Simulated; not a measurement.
A series of calculations on BH₄SOF

## 1. Relaxation

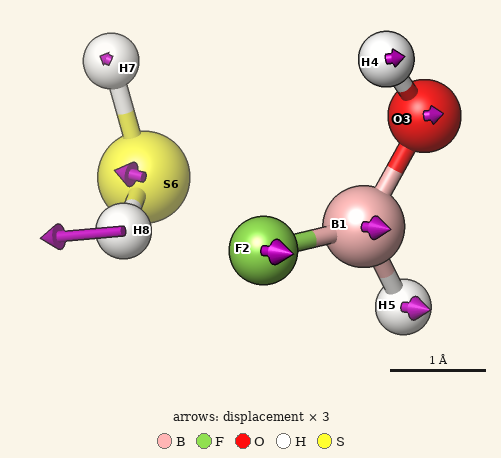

A relaxation of BH4SOF. The starting structure is drawn; purple arrows show the displacements, magnified 3 times. The two geometries are superimposed by the best rigid fit.

The picture is a ball-and-stick view, seen from a free direction.

The run was meant to prepare an end point of a later path (reaction) calculation, from a guessed geometry; whether the relaxed structure still is that end point isn't judged here.

All numbers below come from an electronic-structure code, RKS BHLYP-D4/def2-SVP. Set-up: no spin polarisation; force threshold 0.03 eV/Å; at most 50 steps.

Q: Which element moves most?

A: Hydrogen: up to 0.35 Å, against 0.14 Å for fluorine.

Q: What did the optimiser do to the structure, and how much energy did it gain?

A: Over 7 geometry steps the energy falls by 0.063 eV. The largest force component goes from 0.89 to 0.015 eV/Å. The largest move after the best rigid fit is that of H8, 0.35 Å. By element the largest moves are H 0.35 Å, F 0.14 Å, S 0.13 Å, B 0.12 Å, O 0.07 Å. Among the contacts that change: S6–H8 1.372 → 1.341 Å. The run took 22 s on 1 thread of Arm Neoverse V2, on a shared host, peak memory 0.16 GiB.

## 2. Relaxation

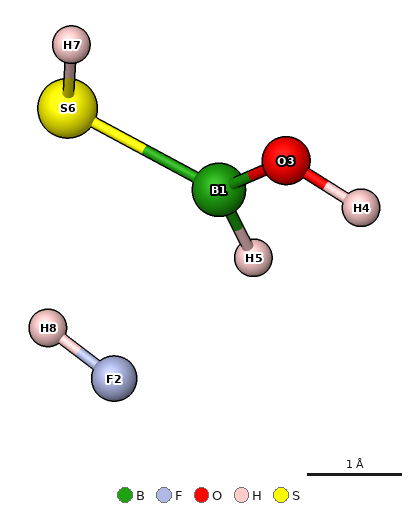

This is the input geometry for a relaxation of BH₄SOF. A ball-and-stick model, seen face on.

The run was meant to prepare an end point of a later path (reaction) calculation, from a guessed geometry; whether the relaxed structure still is that end point isn't judged here.

Theory: RKS BHLYP-D4/def2-SVP.

Input
```yaml
crystal:
  periodic: [false, false, false]
  atoms:
    - { symbol: B, position_ang: [0.10375, 0.555726, -0.171432] }
    - { symbol: F, position_ang: [-0.226716, -0.582685, 2.059652] }
    - { symbol: O, position_ang: [1.340526, 0.09749, -0.389815] }
    - { symbol: H, position_ang: [1.359509, -0.786433, -0.748897] }
    - { symbol: H, position_ang: [-0.891952, -0.005478, -0.516249] }
    - { symbol: S, position_ang: [-0.087895, 2.254461, 0.576559] }
    - { symbol: H, position_ang: [1.227066, 2.465584, 0.751875] }
    - { symbol: H, position_ang: [-0.313489, 0.306834, 2.275407] }
basis:
  gaussian: { orbitals: def2-SVP }
hamiltonian:
  xc: { name: BHLYP }
  dispersion: d4
relax:
  f_tol: 0.03
  max_steps: 50
```

Launched with:
```bash
dft run input.yaml --threads 1 --pin off --max-ram 2048MiB --backend cpu --events-out ev --progress --plain --runs-dir out
```

### Predict the outcome.

After 9 accepted moves (11 points after the start) the energy has fallen by 1.67 kcal/mol. The largest force component goes from 0.82 to 0.027 eV/Å. The line search rejected the trial steps at points 1, 4 of the run, counted from 0. F2 moves most after the best rigid fit: 0.36 Å. By element the largest moves are F 0.36 Å, H 0.19 Å, S 0.15 Å, O 0.10 Å, B 0.09 Å. Near-neighbour distances that change, for instance: B1–S6 1.866 → 1.821 Å. The run took 33 s on 1 thread of Arm Neoverse V2 (shared host), peak memory 0.16 GiB.

Final geometry:

```xyz
8

B     0.1273    0.5461   -0.2531
F    -0.2869   -0.4887    2.3985
O     1.3658    0.1022   -0.4885
H     1.4009   -0.7440   -0.9285
H    -0.8649   -0.0133   -0.6162
S    -0.1033    2.1160    0.6402
H     1.1985    2.3698    0.8513
H    -0.3266    0.4174    2.2334
```

After the run, drawn alike:

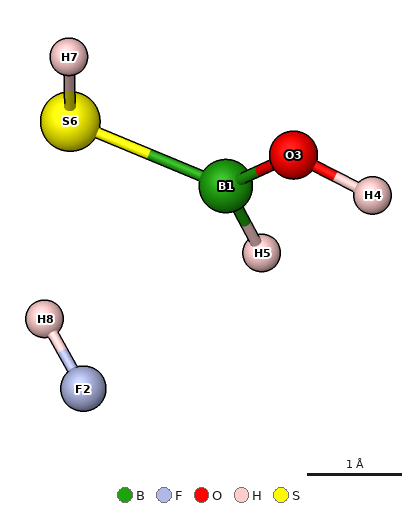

Limits of the set-up: the start holds two separate molecules, 2.5 Å apart at their closest, whose relative position is a soft coordinate.

## 3. Path

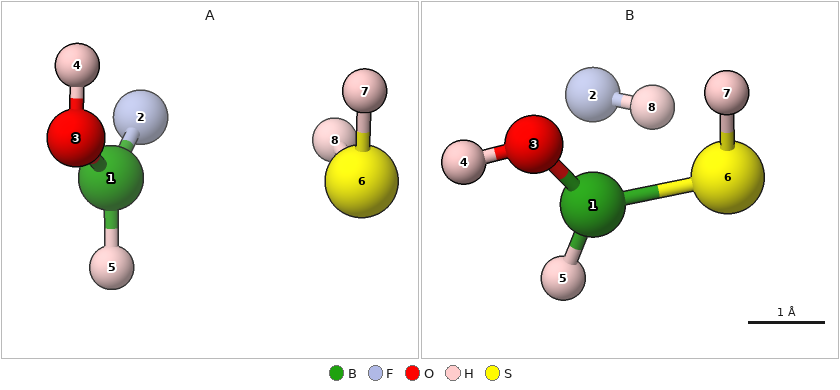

The two relaxed end points of a path for BH$_{4}$SOF, made up at the start of BH$_{2}$OF and H2S. Style: ball-and-stick. Shown from a free direction.

All numbers below come from an electronic-structure code, RKS BHLYP-D4/def2-SVP.

Set-up: 5 movable images; climbing image; force threshold 0.05 eV/Å; iteration limit 60.

Start:
```xyz
8

B    -0.0840   -0.3816   -0.2351
F    -0.1213   -0.7661    1.0375
O     1.0739   -0.4163   -0.8983
H     1.8151   -0.7030   -0.3667
H    -1.0901   -0.0652   -0.7881
S    -0.0233    2.5706    1.3188
H     1.2805    2.5019    1.6218
H    -0.3399    1.5654    2.1472
```

End:
```xyz
8

B     0.2093    0.5901   -0.2675
F    -0.5712   -0.5083    2.2738
O     1.4270    0.0535   -0.3921
H     1.4426   -0.7751   -0.8655
H    -0.7788    0.1302   -0.7590
S     0.0079    2.1380    0.6701
H     1.2950    2.2735    1.0288
H    -0.5209    0.4037    2.1486
```

> What barrier does the band find between them, and by what path?

Forward barrier 1.74 eV, backward barrier 0.87 eV, with image 4 at the top; the reaction energy is +0.87 eV. Breaking: B1–F2 (1.33 → 1.61 at the top → 2.88 Å), S6–H8 (1.34 → 1.62 at the top → 2.34 Å). Forming: B1–S6 (3.34 → 2.03 at the top → 1.82 Å), F2–H8 (2.59 → 1.16 at the top → 0.92 Å). The band converged in 27 iterations, with a climbing image at the top.

Energies of the converged images:

| image | path (Å) | E (eV) |
| --- | --- | --- |
| 0 | 0.00 | 0.000 |
| 1 | 1.28 | 0.024 |
| 2 | 2.56 | 0.020 |
| 3 | 3.84 | 0.023 |
| 4 | 5.11 | 1.740 |
| 5 | 5.73 | 1.062 |
| 6 | 6.34 | 0.866 |

The geometry at the top of the path:

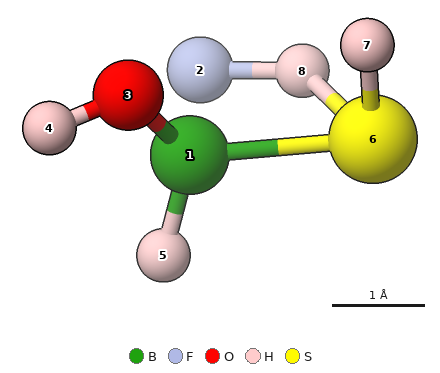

Limits of the set-up: the start holds two separate molecules, 2.6 Å apart at their closest, whose relative position is a soft coordinate.

The run took 5.2 min on 1 thread of Arm Neoverse V2 (shared host), peak memory 0.15 GiB.
